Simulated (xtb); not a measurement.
## Molecular dynamics of C₃H₂F₄

C₃H₂F₄, computed with GFN-FF, ALPB solvent ch2cl2 (xtb 6.7.1).

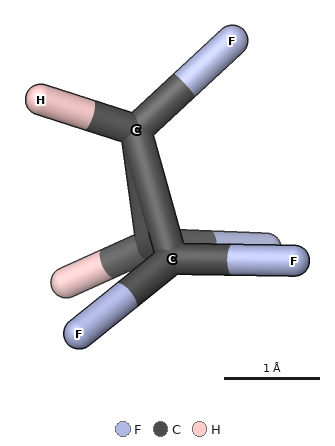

**Figure 1.** The structure as given in the input (stick view, seen at an oblique angle). Bond lengths as drawn: C–C 1.52 Å, C–F 1.38 to 1.39 Å and C–H 1.09 to 1.10 Å.

### Summary

| quantity | value |
| --- | --- |
| outcome | finished |
| trajectory | 25 frames kept, 96 fs |
| potential energy (first step) | −1.311623 hartree |
| dispersion energy (first step) | −0.003246 hartree |
| solvation energy (first step) | −0.006723 hartree |
| hardware | 1 thread of Intel Xeon (Granite Rapids), 64 GiB of memory available, shared host |
| peak memory | 0.077 GiB |

So short a trajectory is not equilibrated.

### Input
```python
import subprocess
from rdkit import Chem
from rdkit.Chem import AllChem

molecule = Chem.AddHs(Chem.MolFromSmiles("FC1C(F)C1(F)F"))
AllChem.EmbedMolecule(molecule, randomSeed=245)
Chem.MolToXYZFile(molecule, "conf.xyz")
run = subprocess.run(["xtb", "conf.xyz", "--md", "-I", "xtb.inp", "--gfnff", "--alpb", "ch2cl2", "reference"], capture_output=True, text=True)
print(run.stdout)
```

### File xtb.inp
```
$md
   temp=350
   time=0.1
   step=2
   dump=4
   hmass=2
   shake=0
$end
```

### File conf.xyz
```
9

F      0.130110    1.757415   -0.833028
C      0.155553    0.850317    0.222177
C     -0.839103   -0.283051    0.066134
F     -1.484447   -0.328765   -1.162067
C      0.650202   -0.558224   -0.079296
F      1.122224   -1.344291    0.949623
F      1.188800   -0.667594   -1.341267
H      0.459936    1.188014    1.221732
H     -1.383275   -0.613822    0.955992
```

Command:
```bash
python calc.py
```

### What the program printed
```
* xtb version 6.7.1
   ID    Z sym.   atoms
    1    9 F      1, 4, 6, 7
    2    6 C      2, 3, 5
    3    1 H      8, 9

           -------------------------------------------------
          |                Calculation Setup                |
           -------------------------------------------------

          program call               : xtb conf.xyz --md -I xtb.inp --gfnff --alpb ch2cl2 reference
          coordinate file            : conf.xyz
          omp threads                :                     1

          ==================== Thresholds ====================
          CN  :   150.00000
          rep :   500.00000
          disp:  2500.00000
          HB1 :   250.00000
          HB2 :   450.00000

          Pauling EN used:
          Z : 1  EN :  2.20
          Z : 6  EN :  2.55
          Z : 9  EN :  3.98
          electric field strengths (au): 0.000

           -------------------------------------------------
          |           Force Field Initialization            |
           -------------------------------------------------

          distances ...
          ----------------------------------------
          generating topology and atomic info file ...
          pair mat ...
          computing topology distances matrix with Floyd-Warshall algo ...
          making topology EEQ charges ...
          #fragments for EEQ constrain: 1
          ----------------------------------------
          generating topology and atomic info file ...
          pair mat ...
          computing topology distances matrix with Floyd-Warshall algo ...
          making topology EEQ charges ...
          #fragments for EEQ constrain: 1
          rings ...
          # BATM   24
          # H in HB   2

  atom   neighbors  erfCN metchar sp-hybrid imet pi  qest     coordinates
    1  F       1    0.98   0.00         0    0    0  -0.163    0.245872    3.321033   -1.574195
    2  C       4    3.49   0.00         3    0    0   0.089    0.293953    1.606866    0.419854
    3  C       4    3.49   0.00         3    0    0   0.089   -1.585675   -0.534889    0.124975
    4  F       1    0.98   0.00         0    0    0  -0.163   -2.805198   -0.621276   -2.195988
    5  C       4    3.49   0.00         3    0    0   0.200    1.228704   -1.054890   -0.149848
    6  F       1    0.98   0.00         0    0    0  -0.163    2.120696   -2.540342    1.794527
    7  F       1    0.98   0.00         0    0    0  -0.163    2.246506   -1.261570   -2.534627
    8  H       1    0.97   0.01         0    0    0   0.136    0.869153    2.245021    2.308739
    9  H       1    0.97   0.00         0    0    0   0.136   -2.614011   -1.159955    1.806563

          #atoms :   9
          #bonds :   9
          #angl  :   18
          #tors  :   24
          #nmol  :   1
          #optfrag :   1
           -------------------------------------------------
          |                   G F N - F F                   |
          |          A general generic force-field          |
          |                  Version 1.0.3                  |
           -------------------------------------------------
      * Solvation model:               ALPB
        Solvent                        ch2cl2
        Parameter file                 internal GFN-FF/ALPB
        Dielectric constant                8.9300E+00
        Reference state                gsolv=reference [X=1]
        Free energy shift                  2.7225E-03 Eh       1.7084E+00 kcal/mol
        Temperature                        3.5000E+02 K
        Density                            1.3300E+00 kg/L
        Solvent mass                       8.4930E+01 g/mol
        Interaction kernel             P16
        Born radius scaling (c1)           1.6950E+00
        Born radii integrator          GBOBC
        Born offset                        0.0000E+00 a0       0.0000E+00 AA
        H-bond correction              false
        Ion screening                  false
        Surface tension                    1.0000E-05 Eh       1.5569E+01 dyn/cm
        Grid points                               230 per atom
          Number of HB bonds (bound hydrogen)     72
          Number of HB bonds (unbound hydrogen)   0
          Number of XB bonds                      0

 E+G (total)                   0 d,  0 h,  0 min,  0.000 sec
 distance/D3 list               ...        0 min,  0.000 sec (  0.416%)
 non bonded repulsion           ...        0 min,  0.000 sec (  5.742%)
 dCN                            ...        0 min,  0.000 sec (  1.667%)
 EEQ energy and q               ...        0 min,  0.000 sec (  4.210%)
 D3                             ...        0 min,  0.000 sec (  5.812%)
 EEQ gradient                   ...        0 min,  0.000 sec (  7.500%)
 bonds                          ...        0 min,  0.000 sec (  4.386%)
 bend and torsion               ...        0 min,  0.000 sec (  9.507%)
 bonded ATM                     ...        0 min,  0.000 sec (  2.592%)
 HB/XB (incl list setup)        ...        0 min,  0.000 sec (  8.377%)
 GBSA                           ...        0 min,  0.000 sec ( 52.694%)

         :::::::::::::::::::::::::::::::::::::::::::::::::::::
         ::                     SUMMARY                     ::
         :::::::::::::::::::::::::::::::::::::::::::::::::::::
         :: total energy              -1.311622898174 Eh    ::
         :: total w/o Gsolv           -1.304900261842 Eh    ::
         :: total w/o Gsasa/hb        -1.309879582530 Eh    ::
         :: gradient norm              0.080098343272 Eh/a0 ::
         ::.................................................::
         :: bond energy               -1.343672723198 Eh    ::
         :: angle energy               0.046222026594 Eh    ::
         :: torsion energy             0.003140724899 Eh    ::
         :: repulsion energy           0.050362269524 Eh    ::
         :: electrostat energy        -0.053126805767 Eh    ::
         :: dispersion energy         -0.003246132761 Eh    ::
         :: HB energy                 -0.000000026969 Eh    ::
         :: XB energy                  0.000000000000 Eh    ::
         :: bonded atm energy         -0.004579594164 Eh    ::
         :: external energy            0.000000000000 Eh    ::
         :: -> Gsolv                  -0.006722636332 Eh    ::
         ::    -> Gborn               -0.004979320688 Eh    ::
         ::    -> Gsasa               -0.004465774226 Eh    ::
         ::    -> Ghb                  0.000000000000 Eh    ::
         ::    -> Gshift               0.002722458582 Eh    ::
         :: add. restraining           0.000000000000 Eh    ::
         :: total charge               0.000000000000 e     ::
         :::::::::::::::::::::::::::::::::::::::::::::::::::::

           -------------------------------------------------
          |                Property Printout                |
           -------------------------------------------------

molecular dipole:
                 x           y           z       tot (Debye)
 q only:       -0.543       0.352       1.343       3.790

           -------------------------------------------------
          | TOTAL ENERGY               -1.311622898174 Eh   |
          | GRADIENT NORM               0.080098343272 Eh/α |
           -------------------------------------------------
           -------------------------------------------------
          |               Molecular Dynamics                |
           -------------------------------------------------
 trajectories on xtb.trj or xtb.trj.<n>

 MD time /ps        :    0.10
 dt /fs             :    2.00
 SCC accuracy       :    2.00
 temperature /K     :  350.00
 max steps          :    50
 block length (av.) :  2500
 dumpstep(trj) /fs  :    4.00     2
 dumpstep(coords)/fs: 1000.00   500
 H atoms mass (amu) :     2
 # deg. of freedom  :    27
 SHAKE off
 Berendsen THERMOSTAT on
         time (ps)    <Epot>      Ekin   <T>   T     Etot
      0    0.00      0.00000   0.0249    0.    0.    -1.28668
 average properties
 Epot               :  -1.2804057636149035
 Epot (accurate SCC):  -1.3102552759734978
 Ekin               :   1.6532166662499025E-002
 Etot               :  -1.2638735969524044
 T                  :   386.70001914845579
 normal exit of md()
########################################################################
[WARNING] Runtime exception occurred
-1- gfnff_setup: Could not read topology file.
########################################################################

------------------------------------------------------------------------
------------------------------------------------------------------------
 total:
 *  cpu-time:     0 d,  0 h,  0 min,  0.006 sec
 * ratio c/w:     1.000 speedup
 SCF:
 *  cpu-time:     0 d,  0 h,  0 min,  0.000 sec
 * ratio c/w:     0.999 speedup
 MD:
 *  cpu-time:     0 d,  0 h,  0 min,  0.004 sec
 * ratio c/w:     1.000 speedup
```

### Trajectory as extended XYZ (Å, eV, eV/Å), 20 of the 25 frames kept, from step=0 to step=24
```
9
Properties=species:S:1:pos:R:3 step=0 time_fs=0.0 energy=-35.69108
F     0.1301    1.7574   -0.8330
C     0.1555    0.8503    0.2222
C    -0.8391   -0.2831    0.0661
F    -1.4845   -0.3288   -1.1621
C     0.6502   -0.5582   -0.0793
F     1.1222   -1.3443    0.9496
F     1.1888   -0.6676   -1.3413
H     0.4599    1.1880    1.2217
H    -1.3833   -0.6138    0.9560
9
Properties=species:S:1:pos:R:3 step=1 time_fs=4.0 energy=-35.53985
F     0.1455    1.7649   -0.8362
C     0.1346    0.8642    0.2247
C    -0.8545   -0.2623    0.0324
F    -1.4712   -0.3475   -1.1280
C     0.6716   -0.5441   -0.0958
F     1.1125   -1.3587    0.9561
F     1.1982   -0.6572   -1.3512
H     0.3800    1.1395    1.1715
H    -1.4888   -0.5356    0.8771
9
Properties=species:S:1:pos:R:3 step=3 time_fs=12.0 energy=-35.39278
F     0.1770    1.7601   -0.8051
C     0.0963    0.8633    0.1618
C    -0.8472   -0.2323   -0.0121
F    -1.4679   -0.3897   -1.0650
C     0.6895   -0.5300   -0.0942
F     1.1028   -1.3700    0.9272
F     1.2039   -0.6517   -1.3483
H     0.2905    1.2681    1.2605
H    -1.6131   -0.4234    0.7762
9
Properties=species:S:1:pos:R:3 step=4 time_fs=16.0 energy=-35.51455
F     0.1936    1.7569   -0.7868
C     0.0985    0.8784    0.1711
C    -0.8326   -0.2322    0.0078
F    -1.4821   -0.4113   -1.0722
C     0.6831   -0.5256   -0.0857
F     1.0975   -1.3643    0.8968
F     1.2057   -0.6543   -1.3345
H     0.2070    1.3059    1.0918
H    -1.5825   -0.3724    0.7716
9
Properties=species:S:1:pos:R:3 step=5 time_fs=20.0 energy=-35.68438
F     0.2104    1.7572   -0.7748
C     0.1094    0.8859    0.1661
C    -0.8219   -0.2419    0.0295
F    -1.5006   -0.4319   -1.0965
C     0.6719   -0.5203   -0.0784
F     1.0938   -1.3547    0.8621
F     1.2064   -0.6598   -1.3133
H     0.1453    1.4132    1.0930
H    -1.5375   -0.3433    0.8701
9
Properties=species:S:1:pos:R:3 step=6 time_fs=24.0 energy=-35.50216
F     0.2271    1.7623   -0.7741
C     0.1265    0.8934    0.1655
C    -0.8315   -0.2582    0.0419
F    -1.5177   -0.4503   -1.1226
C     0.6604   -0.5122   -0.0779
F     1.0935   -1.3451    0.8296
F     1.2057   -0.6677   -1.2871
H     0.1022    1.5245    1.1982
H    -1.4581   -0.3399    0.9920
9
Properties=species:S:1:pos:R:3 step=8 time_fs=32.0 energy=-35.31028
F     0.2599    1.7814   -0.7986
C     0.1516    0.9388    0.2491
C    -0.8751   -0.2722    0.0418
F    -1.5428   -0.4787   -1.1479
C     0.6270   -0.4839   -0.0887
F     1.1064   -1.3341    0.7893
F     1.2018   -0.6860   -1.2413
H     0.0750    1.4359    1.1288
H    -1.2767   -0.4527    1.0457
9
Properties=species:S:1:pos:R:3 step=9 time_fs=36.0 energy=-35.54920
F     0.2752    1.7897   -0.8077
C     0.1499    0.9381    0.2365
C    -0.8707   -0.2528    0.0272
F    -1.5521   -0.4888   -1.1434
C     0.6044   -0.4701   -0.0794
F     1.1168   -1.3312    0.7836
F     1.1986   -0.6924   -1.2321
H     0.0838    1.4331    1.2759
H    -1.2929   -0.5962    1.0172
9
Properties=species:S:1:pos:R:3 step=10 time_fs=40.0 energy=-35.51559
F     0.2895    1.7961   -0.8102
C     0.1354    0.9391    0.2189
C    -0.8636   -0.2256    0.0150
F    -1.5575   -0.4958   -1.1293
C     0.5938   -0.4674   -0.0672
F     1.1264   -1.3274    0.7885
F     1.1927   -0.6946   -1.2324
H     0.1179    1.3926    1.3385
H    -1.3381   -0.7494    0.9060
9
Properties=species:S:1:pos:R:3 step=11 time_fs=44.0 energy=-35.61204
F     0.3026    1.8010   -0.8069
C     0.1129    0.9499    0.2231
C    -0.8734   -0.2077    0.0055
F    -1.5573   -0.4981   -1.1096
C     0.6032   -0.4774   -0.0638
F     1.1340   -1.3222    0.8046
F     1.1828   -0.6923   -1.2394
H     0.1733    1.2961    1.2136
H    -1.3611   -0.8614    0.7371
9
Properties=species:S:1:pos:R:3 step=13 time_fs=52.0 energy=-35.39679
F     0.3259    1.8098   -0.7845
C     0.0635    0.9179    0.1664
C    -0.9152   -0.2180   -0.0231
F    -1.5467   -0.4834   -1.0889
C     0.6370   -0.4945   -0.0839
F     1.1429   -1.3074    0.8629
F     1.1565   -0.6797   -1.2690
H     0.3587    1.3279    1.2527
H    -1.3571   -1.0197    0.6490
9
Properties=species:S:1:pos:R:3 step=14 time_fs=56.0 energy=-35.62489
F     0.3348    1.8120   -0.7717
C     0.0588    0.8979    0.1624
C    -0.9239   -0.2562   -0.0142
F    -1.5454   -0.4690   -1.1048
C     0.6348   -0.4913   -0.0961
F     1.1441   -1.2948    0.8957
F     1.1448   -0.6740   -1.2919
H     0.4043    1.3270    1.1662
H    -1.3073   -1.0201    0.7145
9
Properties=species:S:1:pos:R:3 step=15 time_fs=60.0 energy=-35.54360
F     0.3404    1.8102   -0.7604
C     0.0690    0.8859    0.1766
C    -0.9132   -0.3080    0.0125
F    -1.5491   -0.4530   -1.1351
C     0.6193   -0.4886   -0.1002
F     1.1425   -1.2753    0.9229
F     1.1348   -0.6701   -1.3180
H     0.4054    1.2835    1.0302
H    -1.2484   -0.9676    0.8000
9
Properties=species:S:1:pos:R:3 step=16 time_fs=64.0 energy=-35.66300
F     0.3418    1.8030   -0.7515
C     0.0755    0.8696    0.1629
C    -0.8832   -0.3533    0.0324
F    -1.5546   -0.4372   -1.1664
C     0.6028   -0.4965   -0.0961
F     1.1380   -1.2479    0.9406
F     1.1247   -0.6674   -1.3424
H     0.4474    1.2905    1.1267
H    -1.2343   -0.9235    0.9186
9
Properties=species:S:1:pos:R:3 step=18 time_fs=72.0 energy=-35.57183
F     0.3348    1.7758   -0.7449
C     0.1031    0.8625    0.2112
C    -0.8387   -0.4098    0.0223
F    -1.5557   -0.4108   -1.1912
C     0.6118   -0.5486   -0.1005
F     1.1297   -1.1777    0.9505
F     1.0999   -0.6681   -1.3680
H     0.4014    1.1862    1.1823
H    -1.2837   -0.7773    0.9812
9
Properties=species:S:1:pos:R:3 step=19 time_fs=76.0 energy=-35.54017
F     0.3277    1.7567   -0.7415
C     0.1128    0.8444    0.2436
C    -0.8364   -0.4079   -0.0072
F    -1.5480   -0.4004   -1.1795
C     0.6258   -0.5677   -0.1141
F     1.1345   -1.1456    0.9493
F     1.0885   -0.6736   -1.3684
H     0.3545    1.1408    1.2010
H    -1.3365   -0.6909    0.8992
9
Properties=species:S:1:pos:R:3 step=20 time_fs=80.0 energy=-35.59160
F     0.3185    1.7335   -0.7318
C     0.1109    0.8053    0.2355
C    -0.8358   -0.3794   -0.0519
F    -1.5368   -0.3906   -1.1588
C     0.6290   -0.5679   -0.1267
F     1.1501   -1.1219    0.9478
F     1.0823   -0.6838   -1.3654
H     0.3430    1.1615    1.3516
H    -1.4421   -0.6467    0.8369
9
Properties=species:S:1:pos:R:3 step=21 time_fs=84.0 energy=-35.55238
F     0.3073    1.7063   -0.7160
C     0.1103    0.7801    0.2352
C    -0.8462   -0.3394   -0.0815
F    -1.5266   -0.3798   -1.1428
C     0.6222   -0.5562   -0.1328
F     1.1758   -1.1075    0.9457
F     1.0834   -0.6987   -1.3627
H     0.2995    1.1412    1.3378
H    -1.5369   -0.6245    0.7608
9
Properties=species:S:1:pos:R:3 step=23 time_fs=92.0 energy=-35.66329
F     0.2835    1.6585   -0.6791
C     0.0997    0.7885    0.2093
C    -0.9030   -0.2708   -0.0442
F    -1.5229   -0.3502   -1.1712
C     0.6092   -0.5499   -0.1154
F     1.2441   -1.1002    0.9313
F     1.1034   -0.7372   -1.3582
H     0.1999    1.1092    1.2422
H    -1.6038   -0.6251    0.6968
9
Properties=species:S:1:pos:R:3 step=24 time_fs=96.0 energy=-35.55373
F     0.2747    1.6554   -0.6754
C     0.0820    0.7897    0.1947
C    -0.9372   -0.2502   -0.0161
F    -1.5262   -0.3313   -1.2080
C     0.6065   -0.5655   -0.1011
F     1.2809   -1.1029    0.9187
F     1.1162   -0.7578   -1.3501
H     0.1846    1.1768    1.3255
H    -1.6156   -0.6576    0.8018
```

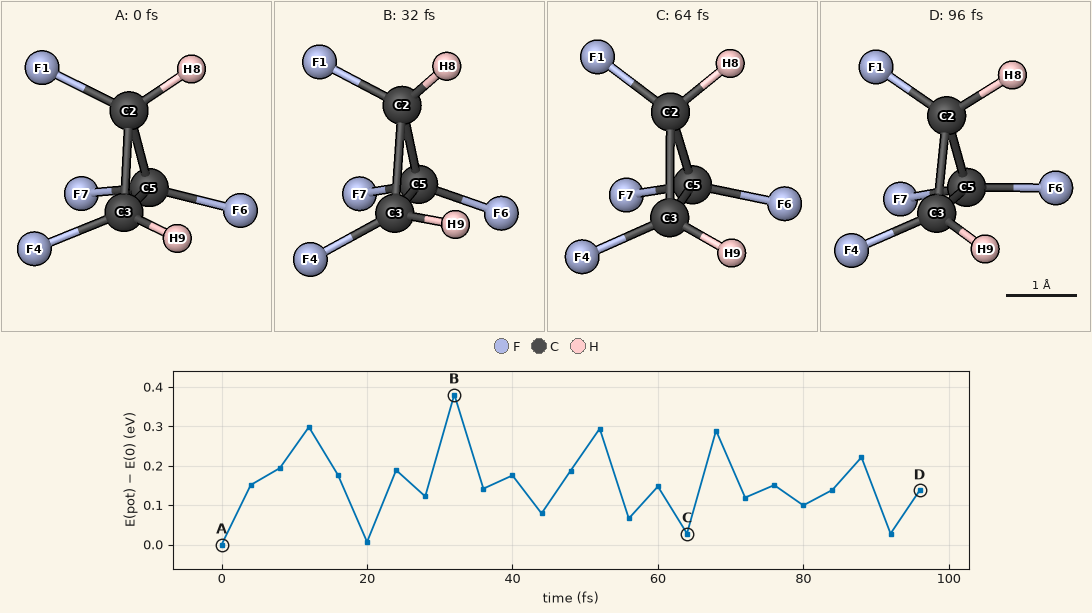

**Figure 2.** Frames of the molecular dynamics (ball-and-stick, seen at a tilt) above the curves, on which the letters mark them. The trajectory kept here has 25 frames over 96 fs. The potential energy ends 0.137 eV above its first value. After an unweighted best fit of the last frame on the first, the root-mean-square displacement is 0.18 Å, and F6 has moved furthest (0.35 Å).
